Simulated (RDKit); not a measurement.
**C3H3FO (SMILES FC1=COC1): UFF**

Wanted: a structure relaxation of C3H3FO. Input form: a Python script.

The results are computed with RDKit 2026.09.1.

1 further run of the same task is left out (set aside as unsound or not needed).

### Step 1. The system as given

C3H3FO has 8 atoms, charge 0, and is taken as a singlet. As SMILES, `FC1=COC1`. The shape is that of a GFN2-xTB optimisation. The run starts from this shape.

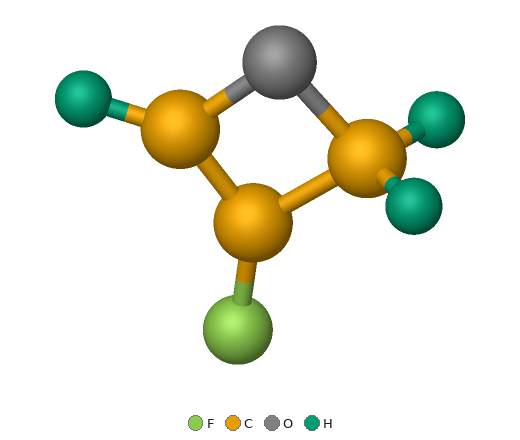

The structure, seen from a chosen angle (fluorine green, carbon amber, oxygen grey, hydrogen teal).

### Step 2. A structure relaxation at UFF

The input, mol.sdf:

```

     RDKit          3D

  8  8  0  0  0  0  0  0  0  0999 V2000
   -0.1442   -0.9418    1.8661 F   0  0  0  0  0  0  0  0  0  0  0  0
   -0.0090   -0.2338    0.7447 C   0  0  0  0  0  0  0  0  0  0  0  0
    0.3822    0.9908    0.3982 C   0  0  0  0  0  0  0  0  0  0  0  0
    0.1849    0.8026   -0.9633 O   0  0  0  0  0  0  0  0  0  0  0  0
   -0.2580   -0.5456   -0.6994 C   0  0  0  0  0  0  0  0  0  0  0  0
    0.7416    1.9041    0.8242 H   0  0  0  0  0  0  0  0  0  0  0  0
    0.3950   -1.2812   -1.1673 H   0  0  0  0  0  0  0  0  0  0  0  0
   -1.2926   -0.6952   -1.0031 H   0  0  0  0  0  0  0  0  0  0  0  0
  2  1  1  0
  3  2  2  0
  4  3  1  0
  5  4  1  0
  5  2  1  0
  6  3  1  0
  7  5  1  0
  8  5  1  0
M  END
$$$$
```

The input, ff.py:

```python
# UFF minimise with RDKit
import json
import numpy as np
from rdkit import Chem
from rdkit.Chem import AllChem

m = Chem.MolFromMolFile("mol.sdf", removeHs=False)
symbols = [a.GetSymbol() for a in m.GetAtoms()]
start = m.GetConformer().GetPositions().copy()

ff = AllChem.UFFGetMoleculeForceField(m)
e0 = ff.CalcEnergy()
print(f"start   E = {e0:.5f} kcal/mol")
path, flag, n = [], 1, 0
while flag and n < 2000:
    flag = ff.Minimize(maxIts=20, forceTol=0.0001)
    n += 20
    path.append((n, ff.CalcEnergy(), m.GetConformer().GetPositions().tolist()))
    print(f"{n:5d}   E = {path[-1][1]:.5f} kcal/mol")
print("converged" if flag == 0 else "iteration limit reached")
final = m.GetConformer().GetPositions()
for a, p in zip(symbols, final):
    print(f"{a:<2} {p[0]:11.5f} {p[1]:11.5f} {p[2]:11.5f}")
print(f"energy gained {e0 - path[-1][1]:.4f} kcal/mol")
json.dump(dict(symbols=symbols, start=start.tolist(), start_energy=e0, energy=path[-1][1], final=final.tolist(), path=path, success=flag == 0), open("results.json", "w"))
```

Command:

```console
python ff.py
```

The log of the run:

```text
start   E = 38.84741 kcal/mol
   20   E = 24.41545 kcal/mol
   40   E = 23.81690 kcal/mol
   60   E = 23.81170 kcal/mol
   80   E = 23.81170 kcal/mol
converged
F     -0.14902    -0.96551     1.83842
C     -0.01986    -0.25785     0.69052
C      0.38137     1.00656     0.34510
O      0.16124     0.77341    -1.05353
C     -0.23776    -0.48810    -0.69589
H      0.73155     1.85780     0.91379
H      0.44391    -1.26569    -1.10687
H     -1.31152    -0.66072    -0.93144
energy gained 15.0357 kcal/mol
```

Wall time 0.26 s (1 thread of Intel Xeon Platinum 8259CL at 2.50GHz (Skylake/Cascade Lake), shared host).

Step by step:

| step | energy from the first frame kept (eV) |
| --- | --- |
| 20 | 0.0000 |
| 40 | -0.0260 |
| 60 | -0.0262 |
| 80 | -0.0262 |

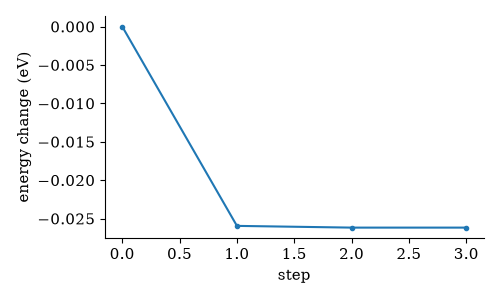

Energy along the run.

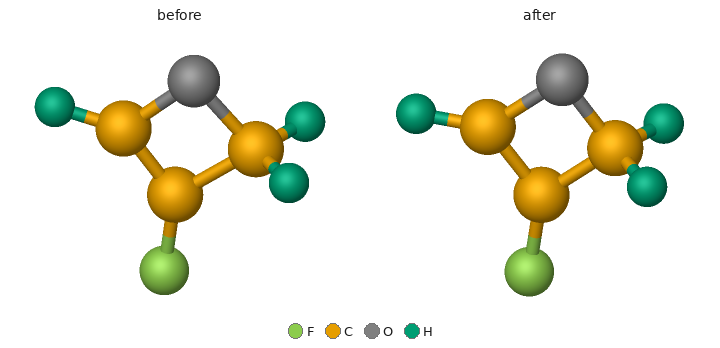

Before and after, at one scale.

After the run. Bond lengths: F1–C2 1.355 Å, C2–C3 1.371 Å, C3–O4 1.435 Å, C2–C5 1.422 Å, O4–C5 1.371 Å, C3–H6 1.082 Å, C5–H7 1.113 Å, C5–H8 1.113 Å. Some angles: F1–C2–C3 136.3°, F1–C2–C5 136.6°, C3–C2–C5 87.0°, C2–C3–O4 92.9°, C3–O4–C5 86.6°, C2–C5–O4 93.5°, C2–C3–H6 133.5°, O4–C3–H6 133.6°, C2–C5–H7 112.3°, C2–C5–H8 112.3°.

### Step 3. Outcome

Level: UFF.

```
                      quantity       value
steric energy (arbitrary zero)  0.03795 Eh
```

At the final geometry: Bond lengths: F1–C2 1.355 Å, C2–C3 1.371 Å, C3–O4 1.435 Å, C2–C5 1.422 Å, O4–C5 1.371 Å, C3–H6 1.082 Å, C5–H7 1.113 Å, C5–H8 1.113 Å. Some angles: F1–C2–C3 136.3°, F1–C2–C5 136.6°, C3–C2–C5 87.0°, C2–C3–O4 92.9°, C3–O4–C5 86.6°, C2–C5–O4 93.5°, C2–C3–H6 133.5°, O4–C3–H6 133.6°, C2–C5–H7 112.3°, C2–C5–H8 112.3°. The optimisation took 80 steps and changed the energy by -0.652 eV.
